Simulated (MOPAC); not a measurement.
## Frequency calculation of Si3NH6Br (part 1 of 3)

- system: Si3NH6Br
- method: PM6-DH+, closed shell, dispersion DH+ (MOPAC 23.2.5)

The geometry was optimised with PM6-DH+.

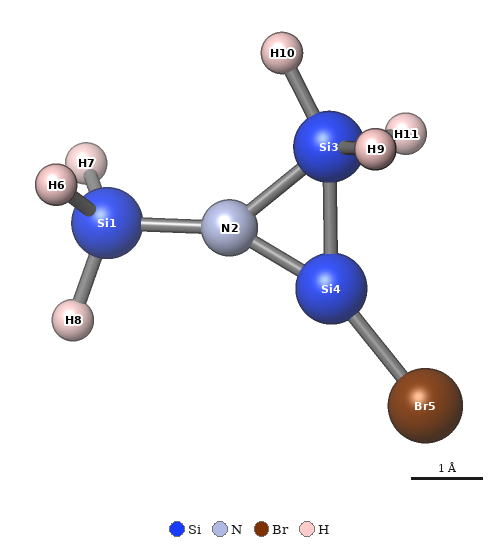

*The structure (ball-and-stick view, seen at a tilt; atoms are numbered from 1 in the order of the input).*

Bond lengths as drawn: Br–Si 2.12 Å, H–Si 1.47 to 1.50 Å, N–Si 1.68 to 1.85 Å and Si–Si 2.01 Å.

### Input file (job.mop)
```
PM6-DH+ THERMO(298,398,100) FORCE SINGLET THREADS=1 AUX(PRECISION=6)


Si 1.499815 1 1.386395 1 -0.174955 1
N 0.171084 1 0.251362 1 -0.245675 1
Si -0.682418 1 -0.978266 1 0.836017 1
Si -1.093905 1 -0.493132 1 -1.065817 1
Br -2.428683 1 -0.961035 1 -2.641986 1
H 1.248010 1 2.428723 1 0.834868 1
H 2.761926 1 0.702057 1 0.154218 1
H 1.639295 1 2.029260 1 -1.494342 1
H -2.083966 1 -0.712513 1 1.287512 1
H 0.084056 1 -0.865935 1 2.097156 1
H -0.570819 1 -2.436701 1 0.521053 1
```

Launched with:
```bash
mopac job.mop
```

### What the program printed
```
MOPAC v23.2.5
PM6-DH+ CALCULATION RESULTS

 *  PM6-DH+    - CORRECT DISPERSION AND HYDROGEN BOND TERMS USING PM6-DH+
 *  SINGLET    - SPIN STATE DEFINED AS A SINGLET
 *  FORCE      - FORCE CALCULATION SPECIFIED
 *  THREADS=1  - MULTI-THREADING NOT USED
 *  AUX        - OUTPUT AUXILIARY INFORMATION
 *  THERMO     - THERMODYNAMIC QUANTITIES TO BE CALCULATED
PM6-DH+ THERMO(298,398,100) FORCE SINGLET THREADS=1 AUX(PRECISION=6)

   ATOM   CHEMICAL          X               Y               Z
  NUMBER   SYMBOL      (ANGSTROMS)     (ANGSTROMS)     (ANGSTROMS)

     1      Si          1.49981500  *   1.38639500  *  -0.17495500  *
     2       N          0.17108400  *   0.25136200  *  -0.24567500  *
     3      Si         -0.68241800  *  -0.97826600  *   0.83601700  *
     4      Si         -1.09390500  *  -0.49313200  *  -1.06581700  *
     5      Br         -2.42868300  *  -0.96103500  *  -2.64198600  *
     6       H          1.24801000  *   2.42872300  *   0.83486800  *
     7       H          2.76192600  *   0.70205700  *   0.15421800  *
     8       H          1.63929500  *   2.02926000  *  -1.49434200  *
     9       H         -2.08396600  *  -0.71251300  *   1.28751200  *
    10       H          0.08405600  *  -0.86593500  *   2.09715600  *
    11       H         -0.57081900  *  -2.43670100  *   0.52105300  *

          CARTESIAN COORDINATES

    NO.       ATOM           X           Y           Z

     1        Si          1.4998      1.3864     -0.1750
     2         N          0.1711      0.2514     -0.2457
     3        Si         -0.6824     -0.9783      0.8360
     4        Si         -1.0939     -0.4931     -1.0658
     5        Br         -2.4287     -0.9610     -2.6420
     6         H          1.2480      2.4287      0.8349
     7         H          2.7619      0.7021      0.1542
     8         H          1.6393      2.0293     -1.4943
     9         H         -2.0840     -0.7125      1.2875
    10         H          0.0841     -0.8659      2.0972
    11         H         -0.5708     -2.4367      0.5211

 "Third-Generation Hydrogen-Bonding Corrections for Semiempirical QM Methods and Force Fields"

           Empirical Formula: H6 N Si3 Br  =    11 atoms

      MOLECULAR POINT GROUP   :   Cs

 SINGLET STATE CALCULATION

      RHF CALCULATION, NO. OF DOUBLY OCCUPIED LEVELS = 15

          *********************************************
          *                                           *
          *                 WARNING                   *
          *                                           *
          *********************************************

          Dispersion parameters missing for Silicon

          *********************************************
          *                                           *
          *              END OF WARNING               *
          *                                           *
          *********************************************

          HEAT OF FORMATION =     -39.865531 KCALS/MOLE

          CARTESIAN COORDINATE DERIVATIVES

   NUMBER  ATOM         X            Y            Z

     1      Si      0.000283    -0.000231    -0.000175
     2       N     -0.000282    -0.000541    -0.000039
     3      Si      0.000707    -0.000969    -0.002617
     4      Si     -0.000721     0.001931     0.001522
     5      Br      0.000148     0.000066     0.004717
     6       H      0.000484    -0.005353     0.003122
     7       H     -0.000249     0.004950     0.003624
     8       H      0.000110     0.000592    -0.005758
     9       H      0.000195     0.000712    -0.001658
    10       H      0.000168    -0.000437    -0.001490
    11       H     -0.000841    -0.000715    -0.001251

 DIPOLE           X         Y         Z       TOTAL
 POINT-CHG.    -0.080     0.924    -0.001     0.927
 HYBRID        -0.106    -2.025     0.001     2.027
 SUM           -0.186    -1.101    -0.000     1.117

          GRADIENT NORM =   0.01249

          TIME FOR SCF CALCULATION =    0.01

          TIME FOR DERIVATIVES     =    0.01

          MOLECULAR WEIGHT =  184.21

          ROTATIONAL CONSTANTS IN CM(-1)

          A =    0.10726333   B =    0.02279865   C =    0.01905039

           PRINCIPAL MOMENTS OF INERTIA IN UNITS OF 10**(-40)*GRAM-CM**2

          A =      260.9722   B =     1227.8249   C =     1469.4054

          ORIENTATION OF MOLECULE IN FORCE CALCULATION

    NO.       ATOM         X         Y         Z

     1         Si      -3.1531    0.9559   -0.0019
     2          N      -1.4042    0.9559   -0.0019
     3         Si      -0.0015    2.1571   -0.0019
     4         Si       0.0732    0.1531   -0.0007
     5         Br       1.4547   -1.4520    0.0021
     6          H      -3.6791    1.5914    1.2184
     7          H      -3.6812    1.6727   -1.1754
     8          H      -3.6229   -0.4407   -0.0486
     9          H       0.8726    2.2668    1.2075
    10          H      -0.7077    3.4578   -0.0023
    11          H       0.8730    2.2660   -1.2111

    FIRST DERIVATIVES WILL BE USED IN THE CALCULATION OF SECOND DERIVATIVES

          ESTIMATED TIME TO COMPLETE CALCULATION =        1.29 SECONDS

    FOR POINT-GROUP Cs   THERE ARE   2 UNIQUE SYMMETRY FUNCTIONS.

 STEP:   1 TIME =     0.03 SECS, INTEGRAL =      0.03 TIME LEFT: 172799.95
 STEP:   2 TIME =     0.02 SECS, INTEGRAL =      0.05 TIME LEFT: 172799.93
 STEP:   3 TIME =     0.03 SECS, INTEGRAL =      0.08 TIME LEFT: 172799.90
 STEP:   4 TIME =     0.03 SECS, INTEGRAL =      0.11 TIME LEFT: 172799.88
 STEP:   5 TIME =     0.03 SECS, INTEGRAL =      0.13 TIME LEFT: 172799.85
 STEP:   6 TIME =     0.03 SECS, INTEGRAL =      0.16 TIME LEFT: 172799.82
 STEP:   7 TIME =     0.03 SECS, INTEGRAL =      0.19 TIME LEFT: 172799.79
 STEP:   8 TIME =     0.02 SECS, INTEGRAL =      0.21 TIME LEFT: 172799.77
 STEP:   9 TIME =     0.03 SECS, INTEGRAL =      0.24 TIME LEFT: 172799.74
 STEP:  10 TIME =     0.03 SECS, INTEGRAL =      0.27 TIME LEFT: 172799.71
 STEP:  11 TIME =     0.02 SECS, INTEGRAL =      0.29 TIME LEFT: 172799.69
 STEP:  12 TIME =     0.03 SECS, INTEGRAL =      0.32 TIME LEFT: 172799.66
 STEP:  13 TIME =     0.03 SECS, INTEGRAL =      0.35 TIME LEFT: 172799.63
 STEP:  14 TIME =     0.03 SECS, INTEGRAL =      0.38 TIME LEFT: 172799.61
 STEP:  15 TIME =     0.03 SECS, INTEGRAL =      0.40 TIME LEFT: 172799.58
 STEP:  16 TIME =     0.02 SECS, INTEGRAL =      0.42 TIME LEFT: 172799.56
 STEP:  17 TIME =     0.02 SECS, INTEGRAL =      0.45 TIME LEFT: 172799.54
 STEP:  18 TIME =     0.02 SECS, INTEGRAL =      0.47 TIME LEFT: 172799.51
 STEP:  19                       INTEGRAL =      0.47 TIME LEFT: 172799.51
 STEP:  20                       INTEGRAL =      0.47 TIME LEFT: 172799.51
 STEP:  21                       INTEGRAL =      0.47 TIME LEFT: 172799.51
 STEP:  22 TIME =     0.03 SECS, INTEGRAL =      0.50 TIME LEFT: 172799.48
 STEP:  23 TIME =     0.03 SECS, INTEGRAL =      0.53 TIME LEFT: 172799.45
 STEP:  24 TIME =     0.02 SECS, INTEGRAL =      0.55 TIME LEFT: 172799.43
 STEP:  25 TIME =     0.02 SECS, INTEGRAL =      0.58 TIME LEFT: 172799.40
 STEP:  26 TIME =     0.03 SECS, INTEGRAL =      0.61 TIME LEFT: 172799.38
 STEP:  27 TIME =     0.02 SECS, INTEGRAL =      0.63 TIME LEFT: 172799.35
 STEP:  28 TIME =     0.03 SECS, INTEGRAL =      0.66 TIME LEFT: 172799.32
 STEP:  29 TIME =     0.02 SECS, INTEGRAL =      0.68 TIME LEFT: 172799.30
 STEP:  30 TIME =     0.02 SECS, INTEGRAL =      0.70 TIME LEFT: 172799.28
 STEP:  31                       INTEGRAL =      0.70 TIME LEFT: 172799.28
 STEP:  32                       INTEGRAL =      0.70 TIME LEFT: 172799.28
 STEP:  33                       INTEGRAL =      0.70 TIME LEFT: 172799.28

(To convert to Hartree/Bohr^2, multiply by (10^(-21) x N x a0^2)/(4.184 x 627.51) =  0.0642)

           FORCE MATRIX IN MILLIDYNES/ANGSTROM

                 Si  1       N  2      Si  3      Si  4      Br  5       H  6
 ------------------------------------------------------------------------------
    Si    1   8.798105
     N    2   3.220281   9.203919
    Si    3   0.462861   2.392796   7.716906
    Si    4   0.779657   4.465118   1.637546   6.636265
    Br    5   0.071361   0.053641   0.102603   1.606603   1.603639
     H    6   2.597959   0.232717   0.029437   0.028034   0.005045   2.645689
     H    7   2.598428   0.232067   0.028580   0.027476   0.005001   0.189478
     H    8   2.587708   0.226808   0.023739   0.032343   0.006477   0.188499
     H    9   0.056143   0.194996   2.482211   0.206594   0.035177   0.005392
     H   10   0.028033   0.316705   2.495865   0.071906   0.013929   0.007566
     H   11   0.055985   0.195318   2.483224   0.206308   0.035142   0.004776

                  H  7       H  8       H  9       H 10       H 11
 ------------------------------------------------------------------
     H    7   2.645689
     H    8   0.188143   2.646521
     H    9   0.004776   0.005996   2.583273
     H   10   0.007767   0.003979   0.201124   2.662173
     H   11   0.005420   0.005794   0.161440   0.201288   2.583273

          HEAT OF FORMATION =     -39.865531 KCALS/MOLE

          ZERO POINT ENERGY      34.742 KCAL/MOL

           NORMAL COORDINATE ANALYSIS (Total motion = 1 Angstrom)

   Root No.       1         2         3         4         5         6         7         8

                 1 A'      1 A"      2 A"      2 A'      3 A"      3 A'      4 A"      4 A'

                  57.8      81.1     137.6     146.4     171.4     245.8     262.4     355.0

           1   -0.0383    0.0000   -0.0000    0.0011   -0.0000   -0.0336   -0.0000   -0.1054
           2    0.0887   -0.0001   -0.0000   -0.0422   -0.0000   -0.0068   -0.0000   -0.0053
           3   -0.0002   -0.0340   -0.0055    0.0001   -0.0096    0.0001    0.0001   -0.0001
           4   -0.0361   -0.0000   -0.0000   -0.0033   -0.0000   -0.0301   -0.0000   -0.0546
           5   -0.0274    0.0001    0.0000    0.0508    0.0001    0.1384    0.0001   -0.0487
           6    0.0000    0.0682    0.0312   -0.0001    0.0604   -0.0001    0.0754    0.0000
           7   -0.0106   -0.0000    0.0000    0.0783   -0.0000   -0.0091   -0.0000    0.0670
           8   -0.0624   -0.0000   -0.0000   -0.0364   -0.0000    0.0544    0.0000   -0.0532
           9    0.0001   -0.0337    0.0095    0.0000   -0.0090   -0.0001    0.0022    0.0001
          10   -0.0510   -0.0000   -0.0000   -0.0477    0.0000   -0.0561    0.0000    0.0399
          11   -0.0612    0.0001   -0.0000   -0.0252   -0.0000    0.0137   -0.0000    0.1233
          12    0.0001    0.1225   -0.0155    0.0000   -0.0165   -0.0000   -0.0392   -0.0001
          13    0.0428    0.0000    0.0000   -0.0150    0.0000    0.0399    0.0000    0.0103
          14    0.0152   -0.0000    0.0000    0.0328    0.0000   -0.0437    0.0000   -0.0142
          15   -0.0000   -0.0252   -0.0009   -0.0000    0.0039    0.0001    0.0024    0.0000
          16    0.0056   -0.0932   -0.0641   -0.0419   -0.0643   -0.1121   -0.0873   -0.0875
          17    0.1263    0.0231    0.2121   -0.0751   -0.0888   -0.0592   -0.0325    0.0199
          18    0.0010   -0.0882   -0.1496   -0.0025    0.0099   -0.0066   -0.0213   -0.0043
          19    0.0057    0.0933    0.0641   -0.0421    0.0643   -0.1122    0.0873   -0.0875
          20    0.1265   -0.0234   -0.2125   -0.0748    0.0887   -0.0593    0.0323    0.0199
          21   -0.0014   -0.0881   -0.1492    0.0029    0.0098    0.0068   -0.0213    0.0041
          22   -0.1333    0.0000   -0.0001    0.0831    0.0001    0.1080    0.0000   -0.1588
          23    0.1210   -0.0001    0.0002   -0.0702   -0.0002   -0.0548   -0.0001    0.0127
          24   -0.0004   -0.0382    0.2229    0.0000   -0.1385    0.0002   -0.0730   -0.0001
          25   -0.0064    0.0115    0.0440    0.0908    0.1476    0.0020   -0.1330    0.0814
          26   -0.0928    0.1195   -0.0276   -0.1041   -0.0506   -0.0545    0.0846   -0.0044
          27    0.0003   -0.0545   -0.0188   -0.0007   -0.1072    0.0011    0.0825   -0.0038
          28    0.0294    0.0000    0.0000    0.1729   -0.0001    0.1186    0.0001    0.0698
          29   -0.0412   -0.0002    0.0001    0.0135    0.0002    0.1186   -0.0002   -0.0513
          30    0.0001   -0.1538    0.0692   -0.0001    0.1635   -0.0000   -0.2610    0.0001
          31   -0.0063   -0.0115   -0.0440    0.0909   -0.1475    0.0018    0.1329    0.0814
          32   -0.0928   -0.1196    0.0275   -0.1042    0.0504   -0.0546   -0.0844   -0.0044
          33    0.0001   -0.0543   -0.0189    0.0010   -0.1074   -0.0013    0.0827    0.0038

   Root No.       9        10        11        12        13        14        15        16

                 5 A'      5 A"      6 A'      6 A"      7 A'      8 A'      9 A'     10 A'

                 421.2     493.4     595.9     614.6     615.0     737.5     852.5     910.9

           1   -0.0192   -0.0000   -0.0145    0.0002    0.0688   -0.0130    0.0032    0.0166
           2   -0.0071   -0.0000    0.0213    0.0001    0.0073   -0.0125    0.0004   -0.0177
           3   -0.0000    0.0085    0.0001   -0.0317    0.0002   -0.0001    0.0000    0.0001
           4    0.0003   -0.0000    0.0105   -0.0001   -0.0319    0.0167   -0.0033    0.0003
           5   -0.0609   -0.0000    0.0075    0.0001   -0.0070    0.0805   -0.0097    0.0102
           6    0.0000    0.0086    0.0001    0.0623   -0.0003   -0.0001    0.0000   -0.0000
           7    0.0537   -0.0000    0.0022    0.0000   -0.0072   -0.0035   -0.0224    0.0042
           8    0.0570   -0.0000   -0.0129   -0.0001   -0.0486   -0.0284    0.0089    0.0011
           9    0.0000   -0.0321   -0.0001   -0.0085    0.0001    0.0001   -0.0000   -0.0001
          10   -0.0449   -0.0000    0.0182   -0.0002   -0.0685    0.0142    0.0006   -0.0013
          11   -0.0235    0.0000   -0.0138    0.0002    0.0658   -0.0103    0.0004    0.0020
          12    0.0000    0.0113    0.0000   -0.0007   -0.0001    0.0000   -0.0000   -0.0000
          13    0.0055    0.0000   -0.0015   -0.0000    0.0068   -0.0003   -0.0003   -0.0001
          14   -0.0042    0.0000    0.0018   -0.0001   -0.0072    0.0008    0.0000    0.0000
          15    0.0000   -0.0006   -0.0000   -0.0005    0.0000    0.0000    0.0000    0.0000
          16    0.0139   -0.0870   -0.1655    0.3047    0.0628    0.0830   -0.0151   -0.1537
          17    0.0165   -0.0122   -0.0646    0.0387   -0.0241    0.0127    0.0140    0.1995
          18    0.0026   -0.0242   -0.0202    0.0850    0.0114    0.0301   -0.0154   -0.1941
          19    0.0140    0.0870   -0.1661   -0.3040    0.0653    0.0830   -0.0151   -0.1540
          20    0.0165    0.0121   -0.0647   -0.0383   -0.0239    0.0128    0.0140    0.1997
          21   -0.0027   -0.0242    0.0206    0.0847   -0.0120   -0.0303    0.0154    0.1937
          22   -0.0836    0.0000    0.2494    0.0001    0.1722   -0.1849    0.0168   -0.0819
          23    0.0138   -0.0001   -0.0716    0.0002   -0.0278    0.0477   -0.0041    0.0212
          24   -0.0001   -0.0286    0.0005    0.0795   -0.0002   -0.0003    0.0000    0.0000
          25    0.0444   -0.1512   -0.0017   -0.0350   -0.0084    0.0211    0.3309   -0.0225
          26    0.2273   -0.2356    0.0872   -0.0755    0.0984    0.1377   -0.0722   -0.0490
          27   -0.0150    0.1122   -0.0094    0.0273   -0.0114   -0.0374   -0.2388    0.0248
          28   -0.1811   -0.0001   -0.1107   -0.0002   -0.1878   -0.1634   -0.0611   -0.1049
          29   -0.0585    0.0001   -0.0677   -0.0002   -0.1375   -0.1060   -0.0181   -0.0566
          30    0.0000    0.1247   -0.0001    0.0049    0.0000    0.0001   -0.0000   -0.0001
          31    0.0444    0.1511   -0.0018    0.0351   -0.0088    0.0212    0.3307   -0.0226
          32    0.2273    0.2358    0.0872    0.0757    0.0977    0.1378   -0.0718   -0.0492
          33    0.0147    0.1119    0.0089    0.0272    0.0109    0.0374    0.2392   -0.0250

   Root No.      17        18        19        20        21        22        23        24

                 7 A"     11 A'      8 A"     12 A'     13 A'     14 A'     15 A'      9 A"

                 918.1     927.2     939.6     946.9    1154.7    2098.9    2111.8    2115.2
```

The MOPAC run behind this (11 atoms in its input) took 0.76 s (wall time) on one thread of Arm Neoverse N1. The host was shared with other jobs.
